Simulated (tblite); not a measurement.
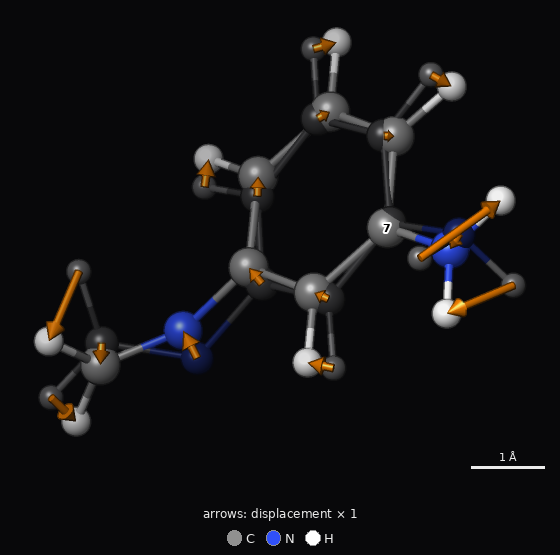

This is a relaxation of C$_{7}$H$_{8}$N$_{2}$ (charge +1, multiplicity 2). The starting structure is drawn faded, the final one solid; orange arrows show the displacements, at their true length. The two geometries are superimposed by the best rigid fit.

Style: ball-and-stick. Shown from a free direction.

These are results of tblite 0.8.0, GFN2-xTB geometry optimisation, gas phase, not measurements. 

Which element moves most?

Answer. Hydrogen: up to 1.49 Å, against 0.43 Å for nitrogen.

What happened in the run?

Answer. An H atom moves most after the best rigid fit: 1.49 Å. Largest moves by element: H 1.49 Å, N 0.43 Å, C 0.31 Å. Among the contacts that change: C–N 1.422 → 1.330 Å, C–N 1.326 → 1.237 Å, C–C 1.372 → 1.429 Å, H–N 1.048 → 1.007 Å. Among the angles between lasting bonds that change: C–N–C 119.8° → 146.3°, C–N–H 106.2° → 121.0°, H–N–H 108.5° → 118.2°. Among other motions, torsion angles change about C–N by about 35°. The energy falls by 145.1 kJ/mol in 85 geometry steps.

The GFN2-xTB geometry optimisation behind this (17 atoms in its input) needed 2.1 s (wall time) on one thread of AMD EPYC, with a peak memory of 0.18 GiB. The host was shared with other jobs, which can slow a run.
